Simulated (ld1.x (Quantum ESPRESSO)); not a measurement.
# An RRKJ potential for gadolinium, from input to tests, part 2 of 2

Task: generate the file, and judge it by its errors in other configurations, its logarithmic derivatives, its ghosts and its cutoff.

ld1.x (Quantum ESPRESSO) 7.5; PBEsol, scalar-relativistic. The steps go on from the part before.

### 3 Configuration tests

Contents of Gd.test.in:

```
 &input
   title='Gd', zed=64., rel=1, dft='PBESOL', iswitch=2,
   config='[Xe] 4f7 5d1 6s2 6p0'
 /
 &test
   file_pseudo='Gd.UPF', nconf=8,
   configts(1)='4f7 5s2 5p6 5d1 6s2 6p0',
   configts(2)='4f7 5s2 5p6 5d1 6s1 6p0',
   configts(3)='4f7 5s2 5p6 5d1 6s0 6p0',
   configts(4)='4f7 5s2 5p6 5d0 6s0 6p0',
   configts(5)='4f7 5s2 5p5 5d1 6s2 6p0',
   configts(6)='4f7 5s1 5p6 5d1 6s2 6p0',
   configts(7)='4f8 5s2 5p6 5d0 6s1 6p0',
   configts(8)='4f7 5s2 5p6 5d2 6s1 6p0'
 /
```

The run is started by

```sh
$ ld1.x < Gd.test.in > Gd.test.out
```

Gd.test.out, the pseudopotential blocks, each with the warnings that came before it:

```text
     Warning: n=1, l=0 expected 0 nodes, found 1
     Warning: n=4, l=3 expected 0 nodes, found 1
     ---------------------- Testing the pseudopotential ----------------------

     Gd
     scalar relativistic calculation

     atomic number is 64.00   valence charge is 18.00
     dft =PBESOL   lsd =0 sic =0 latt =0  beta=0.20 tr2=1.0E-14
     mesh =1263 r(mesh) = 101.10069 xmin = -7.00 dx = 0.01250

     n l     nl             e AE (Ry)        e PS (Ry)    De AE-PS (Ry)
     4 3     4F   1( 7.00)       -0.64181       -0.64182        0.00000
     1 0     5S   1( 2.00)       -3.65769       -3.65769       -0.00000
     2 1     5P   1( 6.00)       -2.00468       -2.00468        0.00000
     3 2     5D   1( 1.00)       -0.18776       -0.18775       -0.00000
     2 0     6S   1( 2.00)       -0.30490       -0.28167       -0.02324  !
     3 1     6P   1( 0.00)       -0.09660       -0.10454        0.00794  !

     eps = 4.0E-15  iter = 23

     Etot =  -22534.555288 Ry,  -11267.277644 Ha, -306598.243911 eV
     Etotps =  -250.525952 Ry,    -125.262976 Ha,   -3408.579227 eV

     Ekin =     204.756550 Ry,     102.378275 Ha,    2785.854790 eV
     Encl =    -440.965620 Ry,    -220.482810 Ha,   -5999.642898 eV
     Ehrt =     197.587466 Ry,      98.793733 Ha,    2688.314430 eV
     Ecxc =     -64.118636 Ry,     -32.059318 Ha,    -872.378490 eV
     (Ecc =     -32.581028 Ry,     -16.290514 Ha,    -443.287470 eV)
     Epseu=    -147.785713 Ry,     -73.892856 Ha,   -2010.727058 eV

     ---------------------- End of pseudopotential test ----------------------

     ---------------------- Testing the pseudopotential ----------------------

     Gd
     scalar relativistic calculation

     atomic number is 64.00   valence charge is 18.00
     dft =PBESOL   lsd =0 sic =0 latt =0  beta=0.20 tr2=1.0E-14
     mesh =1263 r(mesh) = 101.10069 xmin = -7.00 dx = 0.01250

     n l     nl             e AE (Ry)        e PS (Ry)    De AE-PS (Ry)
     4 3     4F   1( 7.00)       -1.10870       -1.10288       -0.00582  !
     1 0     5S   1( 2.00)       -4.12513       -4.11775       -0.00738  !
     2 1     5P   1( 6.00)       -2.47143       -2.46321       -0.00822  !
     3 2     5D   1( 1.00)       -0.61987       -0.61987       -0.00000
     2 0     6S   1( 1.00)       -0.68328       -0.66793       -0.01535  !
     3 1     6P   1( 0.00)       -0.41955       -0.45401        0.03446  !

     eps = 5.5E-15  iter = 19

     Etot =  -22534.064788 Ry,  -11267.032394 Ha, -306591.570325 eV
     Etotps =  -250.055597 Ry,    -125.027798 Ha,   -3402.179714 eV
     dEtot_ae =       0.490500 Ry
     dEtot_ps =       0.470356 Ry,   Delta E=       0.020144 Ry

     Ekin =     204.846209 Ry,     102.423105 Ha,    2787.074661 eV
     Encl =    -432.785915 Ry,    -216.392957 Ha,   -5888.352343 eV
     Ehrt =     189.626296 Ry,      94.813148 Ha,    2579.997195 eV
     Ecxc =     -63.746811 Ry,     -31.873405 Ha,    -867.319545 eV
     (Ecc =     -32.581028 Ry,     -16.290514 Ha,    -443.287470 eV)
     Epseu=    -147.995377 Ry,     -73.997688 Ha,   -2013.579682 eV

     ---------------------- End of pseudopotential test ----------------------

     ---------------------- Testing the pseudopotential ----------------------

     Gd
     scalar relativistic calculation

     atomic number is 64.00   valence charge is 18.00
     dft =PBESOL   lsd =0 sic =0 latt =0  beta=0.20 tr2=1.0E-14
     mesh =1263 r(mesh) = 101.10069 xmin = -7.00 dx = 0.01250

     n l     nl             e AE (Ry)        e PS (Ry)    De AE-PS (Ry)
     4 3     4F   1( 7.00)       -1.65336       -1.63707       -0.01629  !
     1 0     5S   1( 2.00)       -4.67046       -4.64999       -0.02048  !
     2 1     5P   1( 6.00)       -3.01324       -2.99175       -0.02149  !
     3 2     5D   1( 1.00)       -1.11266       -1.11248       -0.00019
     2 0     6S   1( 0.00)       -1.09309       -1.09583        0.00274
     3 1     6P   1( 0.00)       -0.77495       -0.85397        0.07902  !

     eps = 6.3E-15  iter = 19

     Etot =  -22533.179447 Ry,  -11266.589724 Ha, -306579.524642 eV
     Etotps =  -249.176279 Ry,    -124.588140 Ha,   -3390.215987 eV
     dEtot_ae =       1.375841 Ry
     dEtot_ps =       1.349673 Ry,   Delta E=       0.026168 Ry

     Ekin =     204.945066 Ry,     102.472533 Ha,    2788.419668 eV
     Encl =    -423.308983 Ry,    -211.654491 Ha,   -5759.412118 eV
     Ehrt =     180.897827 Ry,      90.448913 Ha,    2461.240314 eV
     Ecxc =     -63.331099 Ry,     -31.665549 Ha,    -861.663497 eV
     (Ecc =     -32.581028 Ry,     -16.290514 Ha,    -443.287470 eV)
     Epseu=    -148.379089 Ry,     -74.189545 Ha,   -2018.800354 eV

     ---------------------- End of pseudopotential test ----------------------

     ---------------------- Testing the pseudopotential ----------------------

     Gd
     scalar relativistic calculation

     atomic number is 64.00   valence charge is 18.00
     dft =PBESOL   lsd =0 sic =0 latt =0  beta=0.20 tr2=1.0E-14
     mesh =1263 r(mesh) = 101.10069 xmin = -7.00 dx = 0.01250

     n l     nl             e AE (Ry)        e PS (Ry)    De AE-PS (Ry)
     4 3     4F   1( 7.00)       -2.48022       -2.44532       -0.03489  !
     1 0     5S   1( 2.00)       -5.49289       -5.45591       -0.03698  !
     2 1     5P   1( 6.00)       -3.81314       -3.78111       -0.03203  !
     3 2     5D   1( 0.00)       -1.81129       -1.80396       -0.00732  !
     2 0     6S   1( 0.00)       -1.64208       -1.64089       -0.00119
     3 1     6P   1( 0.00)       -1.24755       -1.37652        0.12898  !

     eps = 9.8E-15  iter = 14

     Etot =  -22531.724731 Ry,  -11265.862365 Ha, -306559.732218 eV
     Etotps =  -247.725313 Ry,    -123.862657 Ha,   -3370.474590 eV
     dEtot_ae =       2.830557 Ry
     dEtot_ps =       2.800639 Ry,   Delta E=       0.029918 Ry

     Ekin =     204.220204 Ry,     102.110102 Ha,    2778.557419 eV
     Encl =    -408.500628 Ry,    -204.250314 Ha,   -5557.934186 eV
     Ehrt =     168.366731 Ry,      84.183365 Ha,    2290.746074 eV
     Ecxc =     -62.664027 Ry,     -31.332014 Ha,    -852.587525 eV
     (Ecc =     -32.581028 Ry,     -16.290514 Ha,    -443.287470 eV)
     Epseu=    -149.147592 Ry,     -74.573796 Ha,   -2029.256372 eV

     ---------------------- End of pseudopotential test ----------------------

     ---------------------- Testing the pseudopotential ----------------------

     Gd
     scalar relativistic calculation

     atomic number is 64.00   valence charge is 18.00
     dft =PBESOL   lsd =0 sic =0 latt =0  beta=0.20 tr2=1.0E-14
     mesh =1263 r(mesh) = 101.10069 xmin = -7.00 dx = 0.01250

     n l     nl             e AE (Ry)        e PS (Ry)    De AE-PS (Ry)
     4 3     4F   1( 7.00)       -1.47820       -1.47874        0.00054
     1 0     5S   1( 2.00)       -4.46358       -4.46941        0.00582  !
     2 1     5P   1( 5.00)       -2.77494       -2.78188        0.00694  !
     3 2     5D   1( 1.00)       -0.81404       -0.81899        0.00494
     2 0     6S   1( 2.00)       -0.78783       -0.75370       -0.03413  !
     3 1     6P   1( 0.00)       -0.48593       -0.52530        0.03937  !

     eps = 1.5E-16  iter = 21

     Etot =  -22532.179338 Ry,  -11266.089669 Ha, -306565.917471 eV
     Etotps =  -248.144053 Ry,    -124.072027 Ha,   -3376.171839 eV
     dEtot_ae =       2.375949 Ry
     dEtot_ps =       2.381899 Ry,   Delta E=      -0.005950 Ry

     Ekin =     205.968924 Ry,     102.984462 Ha,    2802.349972 eV
     Encl =    -425.553675 Ry,    -212.776838 Ha,   -5789.952711 eV
     Ehrt =     184.009502 Ry,      92.004751 Ha,    2503.576813 eV
     Ecxc =     -63.336604 Ry,     -31.668302 Ha,    -861.738398 eV
     (Ecc =     -32.581028 Ry,     -16.290514 Ha,    -443.287470 eV)
     Epseu=    -149.232200 Ry,     -74.616100 Ha,   -2030.407515 eV

     ---------------------- End of pseudopotential test ----------------------

     ---------------------- Testing the pseudopotential ----------------------

     Gd
     scalar relativistic calculation

     atomic number is 64.00   valence charge is 18.00
     dft =PBESOL   lsd =0 sic =0 latt =0  beta=0.20 tr2=1.0E-14
     mesh =1263 r(mesh) = 101.10069 xmin = -7.00 dx = 0.01250

     n l     nl             e AE (Ry)        e PS (Ry)    De AE-PS (Ry)
     4 3     4F   1( 7.00)       -1.54956       -1.59859        0.04903  !
     1 0     5S   1( 1.00)       -4.51108       -4.53974        0.02866  !
     2 1     5P   1( 6.00)       -2.81272       -2.81937        0.00666  !
     3 2     5D   1( 1.00)       -0.83035       -0.83149        0.00114
     2 0     6S   1( 2.00)       -0.79049       -0.75714       -0.03334  !
     3 1     6P   1( 0.00)       -0.48650       -0.53288        0.04638  !

     eps = 6.9E-15  iter = 22

     Etot =  -22530.486185 Ry,  -11265.243092 Ha, -306542.880940 eV
     Etotps =  -246.440199 Ry,    -123.220100 Ha,   -3352.989722 eV
     dEtot_ae =       4.069103 Ry
     dEtot_ps =       4.085753 Ry,   Delta E=      -0.016650 Ry

     Ekin =     209.625163 Ry,     104.812581 Ha,    2852.095633 eV
     Encl =    -424.269802 Ry,    -212.134901 Ha,   -5772.484733 eV
     Ehrt =     182.843652 Ry,      91.421826 Ha,    2487.714617 eV
     Ecxc =     -63.070135 Ry,     -31.535068 Ha,    -858.112904 eV
     (Ecc =     -32.581028 Ry,     -16.290514 Ha,    -443.287470 eV)
     Epseu=    -151.569076 Ry,     -75.784538 Ha,   -2062.202335 eV

     ---------------------- End of pseudopotential test ----------------------

     ---------------------- Testing the pseudopotential ----------------------

     Gd
     scalar relativistic calculation

     atomic number is 64.00   valence charge is 18.00
     dft =PBESOL   lsd =0 sic =0 latt =0  beta=0.20 tr2=1.0E-14
     mesh =1263 r(mesh) = 101.10069 xmin = -7.00 dx = 0.01250

     n l     nl             e AE (Ry)        e PS (Ry)    De AE-PS (Ry)
     4 3     4F   1( 8.00)       -0.67787       -0.66411       -0.01375  !
     1 0     5S   1( 2.00)       -3.85520       -3.80851       -0.04670  !
     2 1     5P   1( 6.00)       -2.25347       -2.24831       -0.00516  !
     3 2     5D   1( 0.00)       -0.51891       -0.52644        0.00753  !
     2 0     6S   1( 1.00)       -0.63398       -0.62863       -0.00535  !
     3 1     6P   1( 0.00)       -0.39200       -0.42215        0.03015  !

     eps = 9.1E-15  iter = 20

     Etot =  -22534.385284 Ry,  -11267.192642 Ha, -306595.930891 eV
     Etotps =  -250.360476 Ry,    -125.180238 Ha,   -3406.327808 eV
     dEtot_ae =       0.170004 Ry
     dEtot_ps =       0.165476 Ry,   Delta E=       0.004528 Ry

     Ekin =     218.397383 Ry,     109.198691 Ha,    2971.447767 eV
     Encl =    -438.928439 Ry,    -219.464219 Ha,   -5971.925640 eV
     Ehrt =     194.999105 Ry,      97.499552 Ha,    2653.097978 eV
     Ecxc =     -64.605136 Ry,     -32.302568 Ha,    -878.997661 eV
     (Ecc =     -32.581028 Ry,     -16.290514 Ha,    -443.287470 eV)
     Epseu=    -160.223388 Ry,     -80.111694 Ha,   -2179.950251 eV

     ---------------------- End of pseudopotential test ----------------------

     ---------------------- Testing the pseudopotential ----------------------

     Gd
     scalar relativistic calculation

     atomic number is 64.00   valence charge is 18.00
     dft =PBESOL   lsd =0 sic =0 latt =0  beta=0.20 tr2=1.0E-14
     mesh =1263 r(mesh) = 101.10069 xmin = -7.00 dx = 0.01250

     n l     nl             e AE (Ry)        e PS (Ry)    De AE-PS (Ry)
     4 3     4F   1( 7.00)       -0.53750       -0.53260       -0.00490
     1 0     5S   1( 2.00)       -3.55129       -3.54501       -0.00628  !
     2 1     5P   1( 6.00)       -1.90587       -1.89614       -0.00973  !
     3 2     5D   1( 2.00)       -0.12937       -0.12527       -0.00410
     2 0     6S   1( 1.00)       -0.27152       -0.25241       -0.01910  !
     3 1     6P   1( 0.00)       -0.08159       -0.08814        0.00655  !

     eps = 7.6E-15  iter = 22

     Etot =  -22534.424850 Ry,  -11267.212425 Ha, -306596.469206 eV
     Etotps =  -250.414083 Ry,    -125.207042 Ha,   -3407.057170 eV
     dEtot_ae =       0.130438 Ry
     dEtot_ps =       0.111869 Ry,   Delta E=       0.018569 Ry

     Ekin =     205.232355 Ry,     102.616177 Ha,    2792.328439 eV
     Encl =    -443.171394 Ry,    -221.585697 Ha,   -6029.653988 eV
     Ehrt =     199.427473 Ry,      99.713736 Ha,    2713.348991 eV
     Ecxc =     -64.212620 Ry,     -32.106310 Ha,    -873.657199 eV
     (Ecc =     -32.581028 Ry,     -16.290514 Ha,    -443.287470 eV)
     Epseu=    -147.689897 Ry,     -73.844948 Ha,   -2009.423413 eV

     ---------------------- End of pseudopotential test ----------------------
```

Excitation and ionisation energies from 4f7 5s2 5p6 5d1 6s2 6p0, with the error of the potential.

```tsv
valence configuration	charge	ΔE all-electron (eV)	error AE − PS (meV)
4f7 5s2 5p6 5d1 6s1 6p0	+1	6.674	+274
4f7 5s2 5p6 5d1 6s0 6p0	+2	18.719	+356
4f7 5s2 5p6 5d0 6s0 6p0	+3	38.512	+407
4f7 5s2 5p5 5d1 6s2 6p0	+1	32.326	-81
4f7 5s1 5p6 5d1 6s2 6p0	+1	55.363	-227
4f8 5s2 5p6 5d0 6s1 6p0	+1	2.313	+62
4f7 5s2 5p6 5d2 6s1 6p0	0	1.775	+253
```

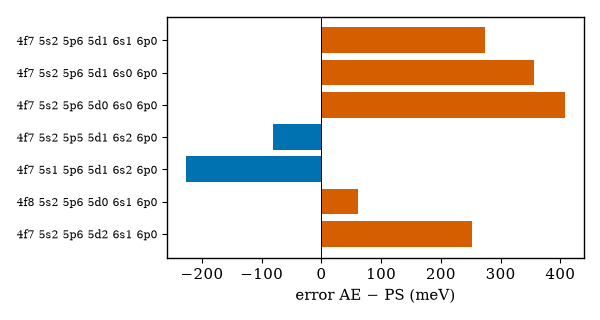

Error of the potential in each test configuration.

### 4 Scattering by logarithmic derivatives

Taken from the files of the generation run. The phase is arctan(r·u′/u) with u = r·R, unwrapped, with energies in Ry. A pole is an energy at which the radial function vanishes at the test radius. The pseudo phase is shifted by a multiple of π to meet the all-electron one at the reference energy. Levels narrower than the energy grid can be missing from the poles. The last column is the largest difference on the grid between −1 and +1 Ry.

| channel | radius (bohr) | reference (Ry) | poles AE | poles PS | window around the reference with phases within 0.05 rad (Ry) | largest difference near zero (rad) |
| --- | --- | --- | --- | --- | --- | --- |
| s | 2.52 | -3.66 | -3.48, 4.64 | -3.48, 4.70 | below -0.6 | 0.473 |
| p | 2.52 | -2.00 | -1.59 | -1.59, 2.24 | below 0.1 | 0.240 |
| d | 2.52 | -0.19 | 1.19 | 1.18 | below 3.8 | 0.001 |
| f | 2.52 | -0.64 | -0.58, 4.66 | -0.58 | below 1.1 | 0.025 |

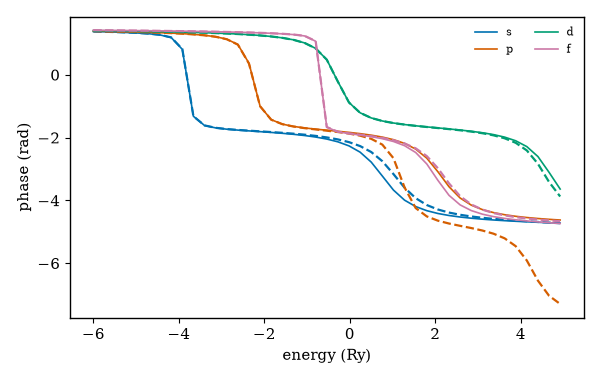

Phases by channel: all-electron solid, pseudo dashed.

### 5 Plane-wave convergence, by spherical Bessel functions

A separate test, outside the generator: the pseudo-atom's Hamiltonian at the reference potential is diagonalised in spherical Bessel functions j_l(qr) that vanish at 20 bohr, with q² up to the cutoff.

All-electron valence levels (Ry): 5s -3.6577, 6s -0.3049, 5p -2.0047, 6p -0.0966, 4f -0.6418, 5d -0.1878. The lowest levels of each channel (Ry) by cutoff; the last column sums, over occupied levels, occupation times the distance from the level at 400 Ry. A positive value at high cutoff is not a bound level.

| cutoff (Ry) | s #1 | s #2 | p #1 | p #2 | f #1 | d #1 | Σ f·Δε (mRy) |
| --- | --- | --- | --- | --- | --- | --- | --- |
| 8 | -3.6365 | -0.2775 | -1.8673 | -0.0893 | 0.0975 | -0.1343 | 6104.8 |
| 18 | -3.6569 | -0.2816 | -1.9502 | -0.1040 | 0.0975 | -0.1873 | 5505.5 |
| 35 | -3.6577 | -0.2817 | -1.9979 | -0.1045 | 0.0975 | -0.1877 | 5216.8 |
| 55 | -3.6577 | -0.2817 | -2.0045 | -0.1045 | 0.0975 | -0.1878 | 5177.3 |
| 80 | -3.6577 | -0.2817 | -2.0047 | -0.1045 | 0.0974 | -0.1878 | 5175.3 |
| 120 | -3.6577 | -0.2817 | -2.0047 | -0.1045 | -0.6057 | -0.1878 | 253.3 |
| 180 | -3.6577 | -0.2817 | -2.0047 | -0.1045 | -0.6407 | -0.1878 | 8.4 |
| 200 | -3.6577 | -0.2817 | -2.0047 | -0.1045 | -0.6416 | -0.1878 | 2.2 |
| 260 | -3.6577 | -0.2817 | -2.0047 | -0.1045 | -0.6418 | -0.1878 | 0.6 |
| 350 | -3.6577 | -0.2817 | -2.0047 | -0.1045 | -0.6419 | -0.1878 | 0.1 |
| 400 | -3.6577 | -0.2817 | -2.0047 | -0.1045 | -0.6419 | -0.1878 | 0.0 |

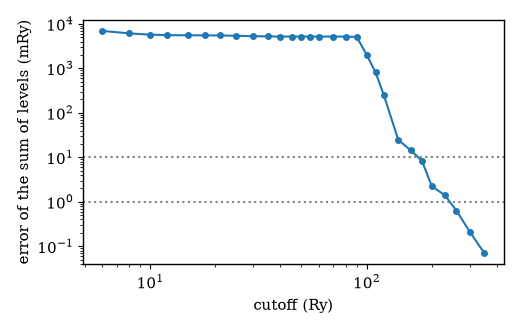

Occupation-weighted error of the valence levels against the cutoff; the dotted lines mark 10 and 1 mRy.

The sum stays within 10 mRy from 180 Ry and within 1 mRy from 260 Ry. The sum leaves out empty levels, which can need more. Ghost test: no level below the all-electron spectrum of its channel (s, p, f, d tested).

### 6 Results

What follows sums up all 2 parts.

| quantity | value |
| --- | --- |
| cutoffs for 10 and 1 mRy, occupied levels | 180 Ry and 260 Ry |
| bound ghosts | none found |
| largest miss of a reference level | 316 meV (6s) |
| largest test error (AE − PS) | +407 meV, for 4f7 5s2 5p6 5d0 6s0 6p0 |
| largest phase difference near zero energy, channels read | 0.473 rad |

In words: Already in the reference configuration the 6s level is off by 316 meV; it has no partial wave or projector of its own. By total energies transferability is poor: the largest error is 407 meV on 38.5 eV, for 4f7 5s2 5p6 5d0 6s0 6p0. The potential is very hard: the looser tolerance needs 180 Ry. The slowest occupied level is 4f: taken alone it needs 200 Ry to come within 1 mRy, against 45 Ry for 5p. It is free of bound ghosts as far as tested. Near zero energy the largest phase difference among the channels read is 0.47 rad, in the s channel.

Timing: the run behind this took 5.7 s (wall time) on one thread of AMD EPYC 7R43. The machine was shared with other jobs, which can slow a run.
